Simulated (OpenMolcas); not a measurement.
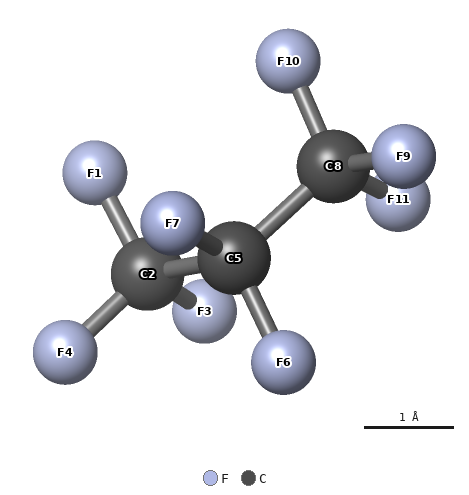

Fig. 1: The structure as given in the input (ball-and-stick view, seen at a tilt; atoms are numbered from 1 in the order of the input). Bond lengths as drawn: C–C 1.56 Å and C–F 1.32 to 1.34 Å.

## C3F8: single-point calculation (part 1 of 2)

C3F8 (perfluoropropane), SMILES FC(F)(F)C(F)(F)C(F)(F)F, computed with HF/ANO-XS-MB, RHF, DKH2 (OpenMolcas 26.06).

The geometry comes from this level: GFN2-xTB.

The program's output:
```
--- Start Module: gateway ---

                                              &GATEWAY

                       available to each process: 1.9 GB of memory, 1 thread

++    Symmetry information:
      ---------------------

                    Character Table for C1

                             E
                    a        1  x, y, xy, Rz, z, xz, Ry, yz, Rx, I
--

++    Basis set information:
      ----------------------

      Basis set label: F.ANO-XS...2S1P.

      Electronic valence basis set:
      ------------------
      Associated Effective Charge   9.000000 au
      Associated Actual Charge      9.000000 au
      Nuclear Model: Finite nucleus - Gaussian distribution
        Gaussian exponent, Xi/bohr**(-2):  5.35469E+08

      Shell  nPrim  nBasis  Cartesian Spherical Contaminant
         s       8       2        X
         p       4       1        X

      Basis set label: C.ANO-XS...2S1P.

      Electronic valence basis set:
      ------------------
      Associated Effective Charge   6.000000 au
      Associated Actual Charge      6.000000 au
      Nuclear Model: Finite nucleus - Gaussian distribution
        Gaussian exponent, Xi/bohr**(-2):  6.80775E+08

      Shell  nPrim  nBasis  Cartesian Spherical Contaminant
         s       8       2        X
         p       4       1        X

      Basis set label: F.ANO-XS...2S1P.

      Electronic valence basis set:
      ------------------
      Associated Effective Charge   9.000000 au
      Associated Actual Charge      9.000000 au
      Nuclear Model: Finite nucleus - Gaussian distribution
        Gaussian exponent, Xi/bohr**(-2):  5.35469E+08

      Shell  nPrim  nBasis  Cartesian Spherical Contaminant
         s       8       2        X
         p       4       1        X

      Basis set label: C.ANO-XS...2S1P.

      Electronic valence basis set:
      ------------------
      Associated Effective Charge   6.000000 au
      Associated Actual Charge      6.000000 au
      Nuclear Model: Finite nucleus - Gaussian distribution
        Gaussian exponent, Xi/bohr**(-2):  6.80775E+08

      Shell  nPrim  nBasis  Cartesian Spherical Contaminant
         s       8       2        X
         p       4       1        X

      Basis set label: F.ANO-XS...2S1P.

      Electronic valence basis set:
      ------------------
      Associated Effective Charge   9.000000 au
      Associated Actual Charge      9.000000 au
      Nuclear Model: Finite nucleus - Gaussian distribution
        Gaussian exponent, Xi/bohr**(-2):  5.35469E+08

      Shell  nPrim  nBasis  Cartesian Spherical Contaminant
         s       8       2        X
         p       4       1        X

      Basis set label: C.ANO-XS...2S1P.

      Electronic valence basis set:
      ------------------
      Associated Effective Charge   6.000000 au
      Associated Actual Charge      6.000000 au
      Nuclear Model: Finite nucleus - Gaussian distribution
        Gaussian exponent, Xi/bohr**(-2):  6.80775E+08

      Shell  nPrim  nBasis  Cartesian Spherical Contaminant
         s       8       2        X
         p       4       1        X

      Basis set label: F.ANO-XS...2S1P.

      Electronic valence basis set:
      ------------------
      Associated Effective Charge   9.000000 au
      Associated Actual Charge      9.000000 au
      Nuclear Model: Finite nucleus - Gaussian distribution
        Gaussian exponent, Xi/bohr**(-2):  5.35469E+08

      Shell  nPrim  nBasis  Cartesian Spherical Contaminant
         s       8       2        X
         p       4       1        X
--

++    Molecular structure info:
      -------------------------

                    ************************************************
                    **** Cartesian Coordinates / bohr, angstrom ****
                    ************************************************

     Center  Label                x              y              z                     x              y              z
        1      F1               1.276888      -2.142231      -2.851483              0.675700      -1.133620      -1.508940
        2      C2              -0.736313      -0.764281      -2.263401             -0.389640      -0.404440      -1.197740
        3      F3              -2.569423      -2.320073      -1.544076             -1.359680      -1.227730      -0.817090
        4      F4              -1.492506       0.439342      -4.324752             -0.789800       0.232490      -2.288560
        5      C5              -0.098908       1.162522      -0.126763             -0.052340       0.615180      -0.067080
        6      F6              -2.162451       2.553681       0.374015             -1.144320       1.351350       0.197920
        7      F7               1.711374       2.739782      -0.951364              0.905620       1.449830      -0.503440
        8      C8               0.812790      -0.128199       2.360665              0.430110      -0.067840       1.249210
        9      F9               1.331671       1.598104       4.098457              0.704690       0.845680       2.168810
       10      F10              2.885139      -1.484021       1.955564              1.526750      -0.785310       1.034840
       11      F11             -0.958205      -1.654625       3.273138             -0.507060      -0.875590       1.732070

                    ***************************************
                    *    InterNuclear Distances / bohr    *
                    ***************************************

               1 F1            2 C2            3 F3            4 F4            5 C5            6 F6
    1 F1       0.000000
    2 C2       2.509495        0.000000
    3 F3       4.066331        2.509623        0.000000
    4 F4       4.062583        2.503938        4.062792        0.000000
    5 C5       4.498701        2.946875        4.498965        4.481988        0.000000
    6 F6       6.654659        4.471991        5.253397        5.195927        2.538565        0.000000
    7 F7       5.256737        4.471137        6.654221        5.190049        2.538668        4.098510
    8 C8       5.606978        4.917957        5.611656        7.094454        2.946939        4.471166
    9 F9       7.892704        7.094410        7.899926        8.959305        4.482050        5.195526
   10 F10      5.111499        5.606479        6.534425        7.893381        4.499424        6.654511
   11 F11      6.537919        5.612059        5.122929        7.899247        4.498225        5.250235

               7 F7            8 C8            9 F9           10 F10          11 F11
    7 F7       0.000000
    8 C8       4.472393        0.000000
    9 F9       5.191174        2.503853        0.000000
   10 F10      5.260082        2.509381        4.062603        0.000000
   11 F11      6.654613        2.509782        4.062626        4.066497        0.000000

                    *******************************************
                    *    InterNuclear Distances / angstrom    *
                    *******************************************

               1 F1            2 C2            3 F3            4 F4            5 C5            6 F6
    1 F1       0.000000
    2 C2       1.327968        0.000000
    3 F3       2.151810        1.328036        0.000000
    4 F4       2.149827        1.325027        2.149937        0.000000
    5 C5       2.380610        1.559419        2.380750        2.371766        0.000000
    6 F6       3.521494        2.366476        2.779978        2.749566        1.343351        0.000000
    7 F7       2.781745        2.366024        3.521262        2.746456        1.343405        2.168838
    8 C8       2.967085        2.602471        2.969560        3.754224        1.559453        2.366039
    9 F9       4.176639        3.754200        4.180461        4.741060        2.371799        2.749354
   10 F10      2.704889        2.966821        3.457869        4.176998        2.380992        3.521415
   11 F11      3.459718        2.969774        2.710937        4.180102        2.380358        2.778305

               7 F7            8 C8            9 F9           10 F10          11 F11
    7 F7       0.000000
    8 C8       2.366688        0.000000
    9 F9       2.747051        1.324982        0.000000
   10 F10      2.783516        1.327907        2.149837        0.000000
   11 F11      3.521470        1.328120        2.149849        2.151898        0.000000

                    **************************************
                    *    Valence Bond Angles / degree    *
                    **************************************
                          Atom centers                 Phi
                      1 F1       2 C2       3 F3       108.22
                      1 F1       2 C2       4 F4       108.26
                      1 F1       2 C2       5 C5       110.82
                      3 F3       2 C2       4 F4       108.26
                      3 F3       2 C2       5 C5       110.82
                      4 F4       2 C2       5 C5       110.36
                      2 C2       5 C5       6 F6       109.00
                      2 C2       5 C5       7 F7       108.96
                      2 C2       5 C5       8 C8       113.11
                      6 F6       5 C5       7 F7       107.65
                      6 F6       5 C5       8 C8       108.97
                      7 F7       5 C5       8 C8       109.01
                      5 C5       8 C8       9 F9       110.36
                      5 C5       8 C8      10 F10      110.85
                      5 C5       8 C8      11 F11      110.79
                      9 F9       8 C8      10 F10      108.27
                      9 F9       8 C8      11 F11      108.25
                     10 F10      8 C8      11 F11      108.23

           ***************************************************************
           *              Valence Dihedral Angles / degree               *
           ***************************************************************
                    Atom centers                       Phi1     Phi2     Theta
           1 F1       2 C2       5 C5       6 F6        110.82   109.00   178.67
           1 F1       2 C2       5 C5       7 F7        110.82   108.96    61.45
           1 F1       2 C2       5 C5       8 C8        110.82   113.11   -59.96
           3 F3       2 C2       5 C5       6 F6        110.82   109.00   -61.16
           3 F3       2 C2       5 C5       7 F7        110.82   108.96  -178.38
           3 F3       2 C2       5 C5       8 C8        110.82   113.11    60.21
           4 F4       2 C2       5 C5       6 F6        110.36   109.00    58.76
           4 F4       2 C2       5 C5       7 F7        110.36   108.96   -58.46
           4 F4       2 C2       5 C5       8 C8        110.36   113.11  -179.87
           2 C2       5 C5       8 C8       9 F9        113.11   110.36   179.81
           2 C2       5 C5       8 C8      10 F10       113.11   110.85    59.87
           2 C2       5 C5       8 C8      11 F11       113.11   110.79   -60.30
           6 F6       5 C5       8 C8       9 F9        108.97   110.36   -58.79
           6 F6       5 C5       8 C8      10 F10       108.97   110.85  -178.73
           6 F6       5 C5       8 C8      11 F11       108.97   110.79    61.09
           7 F7       5 C5       8 C8       9 F9        109.01   110.36    58.43
           7 F7       5 C5       8 C8      10 F10       109.01   110.85   -61.50
           7 F7       5 C5       8 C8      11 F11       109.01   110.79   178.32
--

            Nuclear Potential Energy            796.24348550 au

--- Stop Module: gateway /rc=_RC_ALL_IS_WELL_ ---

--- Start Module: seward ---

                                              &SEWARD

                       available to each process: 1.9 GB of memory, 1 thread

               SEWARD will generate:
                  Multipole Moment integrals up to order  2
                  Kinetic Energy integrals
                  Nuclear Attraction integrals (finite nuclei - Gaussian type)
                  One-Electron Hamiltonian integrals
                  Velocity integrals
                  Relativistic Douglas-Kroll-Hess integrals:
                    - Parametrization         : EXP
                    - DKH order of Hamiltonian: 2
                    - DKH order of Properties : 0
                         - multipole moment operators
                         - electric potential operators
                         - contact operators
                  Orbital angular momentum around (  0.0008  -0.0101   0.0011 )
                  Velocity quadrupole around (  0.0008  -0.0101   0.0011 )
                  Two-Electron Repulsion integrals

                   Integrals are discarded if absolute value <: 1.00E-14
                   Integral cutoff threshold is set to       <: 1.00E-16

            Nuclear Potential Energy            796.24348550 au

      Basis set specifications :
      Symmetry species         a
      Basis functions           55

--- Stop Module: seward /rc=_RC_ALL_IS_WELL_ ---
--- Module seward spent 1 second ---

--- Start Module: scf ---

                                                &SCF

                       available to each process: 1.9 GB of memory, 1 thread

++    Input section:
      --------------

      Header of the integral files:
```

Cost: the OpenMolcas run behind this (11 atoms in its input) took 3 s (wall time) on one thread of Arm Neoverse V1. Launch command: `pymolcas step1.input > step1.log`. The host was shared with other jobs, which can slow a run.
